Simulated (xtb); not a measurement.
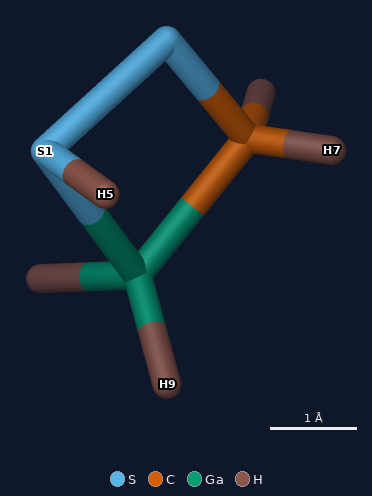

Fig. 1: The input geometry (stick view, seen at a tilt; atoms are numbered from 1 in the order of the input). Sticks mark near contacts. Bond lengths as drawn: C–Ga 2.05 Å, C–H 1.10 Å, C–S 1.83 Å, Ga–H 1.55 to 1.56 Å, Ga–S 2.58 Å, H–S 1.35 Å and S–S 2.07 Å.

## Property calculation, with input and output: CH$_{5}$GaS$_{2}$ (charge +1)

CH$_{5}$GaS$_{2}$, charge +1, multiplicity 2, computed with GFN2-xTB (xtb 6.7.1).

The geometry is that of the parent species in another charge or spin state. The geometry comes from this level: GFN2-xTB.

### Input (input.xyz)
```
9
CH5GaS2
S     -1.22234     0.65089    -1.38584
S      0.84175     0.74590    -1.42831
C      1.23667    -0.02738     0.18302
Ga    -0.60468    -0.81410     0.64270
H     -1.47690     1.78392    -0.70039
H      2.05036    -0.73497    -0.00845
H      1.62402     0.76777     0.83218
H     -0.96789    -2.23002     0.12089
H     -1.48098    -0.14201     1.74420
```

### File xtb.inp
```
$chrg 1
$spin 1
$cube
   step=0.4
$write
   density=true
   spin density=true
$end
```

Command:
```bash
xtb input.xyz -I xtb.inp > run.log
```

### The program's output
```
* xtb version 6.7.1
   ID    Z sym.   atoms
    1   16 S      1, 2
    2    6 C      3
    3   31 Ga     4
    4    1 H      5-9

           -------------------------------------------------
          |                Calculation Setup                |
           -------------------------------------------------

          program call               : xtb input.xyz -I xtb.inp
          coordinate file            : input.xyz
          omp threads                :                     1

molecular fragmentation (1/2 indicates fragments):
111111112
# atoms in fragment 1/2:     8     1
 fragment masses (1/2) :      149.90        1.01
CMA distance (Bohr)    :   4.484
constraining FC (au)   :  0.0500

           -------------------------------------------------
          |                 G F N 2 - x T B                 |
           -------------------------------------------------

      * Hamiltonian:
        H0-scaling (s, p, d)           1.850000    2.230000    2.230000
        zeta-weighting                 0.500000
      * Dispersion:
        s8                             2.700000
        a1                             0.520000
        a2                             5.000000
        s9                             5.000000
      * Repulsion:
        kExp                           1.500000    1.000000
        rExp                           1.000000
      * Coulomb:
        alpha                          2.000000
        third order                    shell-resolved
        anisotropic                    true
        a3                             3.000000
        a5                             4.000000
        cn-shift                       1.200000
        cn-exp                         4.000000
        max-rad                        5.000000

          ...................................................
          :                      SETUP                      :
          :.................................................:
          :  # basis functions                  39          :
          :  # atomic orbitals                  36          :
          :  # shells                           16          :
          :  # electrons                        23          :
          :  max. iterations                   250          :
          :  Hamiltonian                  GFN2-xTB          :
          :  restarted?                      false          :
          :  GBSA solvation                  false          :
          :  PC potential                    false          :
          :  electronic temp.          300.0000000     K    :
          :  accuracy                    1.0000000          :
          :  -> integral cutoff          0.2500000E+02      :
          :  -> integral neglect         0.1000000E-07      :
          :  -> SCF convergence          0.1000000E-05 Eh   :
          :  -> wf. convergence          0.1000000E-03 e    :
          :  Broyden damping             0.4000000          :
          :  net charge                          1          :
          :  unpaired electrons                  1          :
          ...................................................

 iter      E             dE          RMSdq      gap      omega  full diag
   1    -11.8635495 -0.118635E+02  0.109E+01    3.44       0.0  T
   2    -11.8932865 -0.297369E-01  0.764E+00    3.30       1.0  T
   3    -11.8755834  0.177030E-01  0.522E+00    3.36       1.0  T
   4    -11.8653732  0.102102E-01  0.448E+00    3.11       1.0  T
   5    -11.9077884 -0.424152E-01  0.292E+00    3.16       1.0  T
   6    -11.9197431 -0.119547E-01  0.153E+00    3.26       1.0  T
   7    -11.9186229  0.112019E-02  0.111E+00    3.26       1.0  T
   8    -11.9207094 -0.208647E-02  0.910E-01    3.31       1.0  T
   9    -11.9213131 -0.603723E-03  0.671E-01    3.31       1.0  T
  10    -11.9224743 -0.116120E-02  0.552E-02    3.31       1.0  T
  11    -11.9224360  0.383065E-04  0.129E-01    3.31       1.0  T
  12    -11.9224776 -0.416220E-04  0.149E-02    3.31       2.2  T
  13    -11.9224778 -0.212273E-06  0.894E-03    3.31       3.7  T
  14    -11.9224780 -0.166384E-06  0.402E-03    3.31       8.3  T
  15    -11.9224780 -0.293618E-07  0.146E-03    3.31      22.8  T
  16    -11.9224780  0.203915E-07  0.289E-03    3.31      11.5  T
  17    -11.9224780 -0.208708E-07  0.629E-04    3.31      53.0  T
  18    -11.9224780 -0.647940E-09  0.374E-04    3.31      89.1  T

   *** convergence criteria satisfied after 18 iterations ***

         #    Occupation            Energy/Eh            Energy/eV
      -------------------------------------------------------------
         1        2.0000           -0.9627971             -26.1990
       ...           ...                  ...                  ...
         6        2.0000           -0.7041662             -19.1613
         7        2.0000           -0.6893019             -18.7569
         8        2.0000           -0.6855921             -18.6559
         9        2.0000           -0.6150817             -16.7372
        10        2.0000           -0.6104201             -16.6104
        11        1.8397           -0.6010998             -16.3568
        12        1.1603           -0.5979529             -16.2711 (HOMO)
        13                         -0.4764766             -12.9656 (LUMO)
        14                         -0.4052864             -11.0284
        15                         -0.3786015             -10.3023
        16                         -0.3518859              -9.5753
        17                         -0.2931536              -7.9771
       ...                                ...                  ...
        36                          1.0609492              28.8699
      -------------------------------------------------------------
                  HL-Gap            0.1214763 Eh            3.3055 eV
             Fermi-level           -0.5683705 Eh          -15.4661 eV

 SCC (total)                   0 d,  0 h,  0 min,  0.012 sec
 SCC setup                      ...        0 min,  0.000 sec (  0.765%)
 Dispersion                     ...        0 min,  0.000 sec (  0.300%)
 classical contributions        ...        0 min,  0.000 sec (  0.136%)
 integral evaluation            ...        0 min,  0.002 sec ( 12.839%)
 iterations                     ...        0 min,  0.007 sec ( 60.909%)
 molecular gradient             ...        0 min,  0.003 sec ( 23.743%)
 printout                       ...        0 min,  0.000 sec (  1.216%)

         :::::::::::::::::::::::::::::::::::::::::::::::::::::
         ::                     SUMMARY                     ::
         :::::::::::::::::::::::::::::::::::::::::::::::::::::
         :: total energy             -11.858011988178 Eh    ::
         :: gradient norm              0.031274688179 Eh/a0 ::
         :: HOMO-LUMO gap              3.305538055283 eV    ::
         ::.................................................::
         :: SCC energy               -11.922471980304 Eh    ::
         :: -> isotropic ES            0.115295782021 Eh    ::
         :: -> anisotropic ES          0.000924716540 Eh    ::
         :: -> anisotropic XC          0.005686586149 Eh    ::
         :: -> dispersion             -0.006224096708 Eh    ::
         :: repulsion energy           0.064459992125 Eh    ::
         :: add. restraining           0.000000000000 Eh    ::
         :: total charge               1.000000000000 e     ::
         :::::::::::::::::::::::::::::::::::::::::::::::::::::

           -------------------------------------------------
          |                Property Printout                |
           -------------------------------------------------

    * Orbital Energies and Occupations

         #    Occupation            Energy/Eh            Energy/eV
      -------------------------------------------------------------
         1        2.0000           -0.9627971             -26.1990
         2        2.0000           -0.9398928             -25.5758
         3        2.0000           -0.8030086             -21.8510
         4        2.0000           -0.7575056             -20.6128
         5        2.0000           -0.7203908             -19.6028
         6        2.0000           -0.7041662             -19.1613
         7        2.0000           -0.6893019             -18.7569
         8        2.0000           -0.6855921             -18.6559
         9        2.0000           -0.6150817             -16.7372
        10        2.0000           -0.6104201             -16.6104
        11        1.8397           -0.6010998             -16.3568
        12        1.1603           -0.5979529             -16.2711 (HOMO)
        13                         -0.4764766             -12.9656 (LUMO)
        14                         -0.4052864             -11.0284
        15                         -0.3786015             -10.3023
        16                         -0.3518859              -9.5753
        17                         -0.2931536              -7.9771
        18                         -0.2806019              -7.6356
        19                         -0.2521964              -6.8626
        20                         -0.2427163              -6.6046
        21                         -0.2334255              -6.3518
        22                         -0.2257510              -6.1430
        23                         -0.2044512              -5.5634
       ...                                ...                  ...
        36                          1.0609492              28.8699
      -------------------------------------------------------------
                  HL-Gap            0.1214763 Eh            3.3055 eV
             Fermi-level           -0.5683705 Eh          -15.4661 eV

     #   Z          covCN         q      C6AA      α(0)
     1  16 S        2.638     0.025   140.033    19.917
     2  16 S        2.235     0.307   129.169    19.129
     3   6 C        3.666    -0.149    23.677     6.978
     4  31 Ga       3.687     0.235   212.767    32.711
     5   1 H        0.922     0.223     0.990     1.556
     6   1 H        0.924     0.135     1.497     1.913
     7   1 H        0.924     0.156     1.355     1.820
     8   1 H        0.905     0.050     2.324     2.385
     9   1 H        0.903     0.019     2.755     2.597

 Mol. C6AA /au·bohr⁶  :       2380.424451
 Mol. C8AA /au·bohr⁸  :     131504.358588
 Mol. α(0) /au        :         89.005785

Wiberg/Mayer (AO) data.
largest (>0.10) Wiberg bond orders for each atom

 ---------------------------------------------------------------------------
     #   Z sym  total        # sym  WBO       # sym  WBO       # sym  WBO
 ---------------------------------------------------------------------------
     1  16 S    2.478 --     2 S    1.123     5 H    0.881     4 Ga   0.343
     2  16 S    2.494 --     1 S    1.123     3 C    1.123     4 Ga   0.110
     3   6 C    3.807 --     2 S    1.123     6 H    0.917     7 H    0.873
                             4 Ga   0.703
     4  31 Ga   2.655 --     3 C    0.703     9 H    0.702     8 H    0.677
                             1 S    0.343     2 S    0.110
     5   1 H    0.943 --     1 S    0.881
     6   1 H    0.980 --     3 C    0.917
     7   1 H    0.961 --     3 C    0.873
     8   1 H    0.915 --     4 Ga   0.677
     9   1 H    0.877 --     4 Ga   0.702
 ---------------------------------------------------------------------------

Topologies differ in total number of bonds
Writing topology from bond orders to xtbtopo.mol

molecular dipole:
                 x           y           z       tot (Debye)
 q only:        0.046       0.683      -0.639
   full:        0.196       0.670      -0.580       2.307
molecular quadrupole (traceless):
                xx          xy          yy          xz          yz          zz
 q only:        1.479      -1.026       0.381      -0.363      -3.579      -1.860
  q+dip:        1.254      -1.575       2.102      -0.169      -1.483      -3.356
   full:        1.219      -2.013       1.179       1.048      -3.939      -2.398

 cube_pthr     :   0.050
 cube_step     :   0.400
 cube_boundoffset     :   3.000
 non-zero P (%):   2.564   nmat:      20
 Grid Boundaries (x y z) :
   6.8746188568767668        6.3711202282328960        6.2960603065629721
  -5.7986465960403795       -7.2141270524260745       -5.6991147210566213
 Total # of points       32640
 writing spindensity.cub
 N    (numint) :  0.644
cpu  time for cube

 cube_pthr     :   0.050
 cube_step     :   0.400
 cube_boundoffset     :   3.000
 non-zero P (%):  19.744   nmat:     154
 Grid Boundaries (x y z) :
   6.8746188568767668        6.3711202282328960        6.2960603065629721
  -5.7986465960403795       -7.2141270524260745       -5.6991147210566213
 Total # of points       32640
 writing density.cub
 N    (numint) : 17.680
cpu  time for cube

           -------------------------------------------------
          | TOTAL ENERGY              -11.858011988178 Eh   |
          | GRADIENT NORM               0.031274688179 Eh/α |
          | HOMO-LUMO GAP               3.305538055283 eV   |
           -------------------------------------------------

------------------------------------------------------------------------
------------------------------------------------------------------------
 total:
 *  cpu-time:     0 d,  0 h,  0 min,  0.593 sec
 * ratio c/w:     1.000 speedup
 SCF:
 *  cpu-time:     0 d,  0 h,  0 min,  0.012 sec
 * ratio c/w:     1.000 speedup
```

### Summary

```csv
quantity,value
outcome,converged
electrons treated,23
total energy,−11.858012 hartree
dispersion energy,−0.006224 hartree
basis functions,39
hardware,"1 thread of Intel Xeon @ 2.50GHz (Skylake/Cascade Lake), 192 GiB of memory available, shared host"
wall time,0.62 s
peak memory,0.077 GiB
```

### Remarks

The record of the run, not the program, notes: no spin polarisation: high-spin states lie too high.
